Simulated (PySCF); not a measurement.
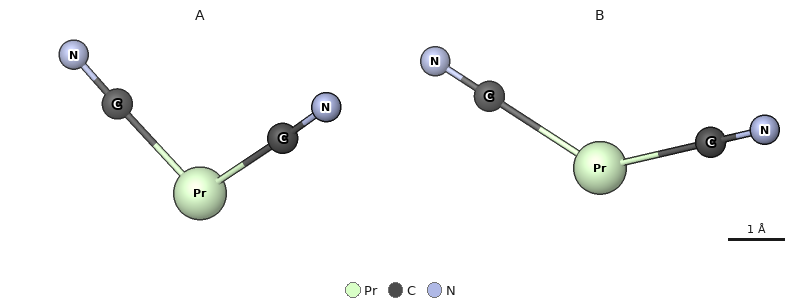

Two geometries of PrC2N2 (charge +2), drawn at one scale. One is the start of a relaxation, the other its converged end. A ball-and-stick model, seen at a tilt.

These are results of RKS PBE0, Pr lcecp-2-SVP with ECP47, C def2-SVP, N def2-SVP; non-relativistic Hamiltonian with scalar-relativistic core potentials; density fitting in PySCF 2.14.0, not measurements. Settings: symmetry kept (C2v).

Which one is relaxed?

Structure A is the relaxed one. The energy falls by 0.921 eV in 14 geometry steps. The largest force component goes from 3.5 to 0.00083 eV/Å. The largest moves after the best rigid fit, 0.81 Å, are those of N atoms. By element the largest moves are N 0.81 Å, C 0.55 Å, Pr 0.51 Å. Among the contacts that change: C–Pr 2.389 → 2.183 Å, C–N 1.170 → 1.180 Å. Among the angles between lasting bonds that change: C–Pr–C 131.8° → 96.7°.

Run time: the PySCF run behind this (5 atoms in its input) took 81 s on 2 threads of Arm Neoverse V1. The host was shared, so the time is rough.
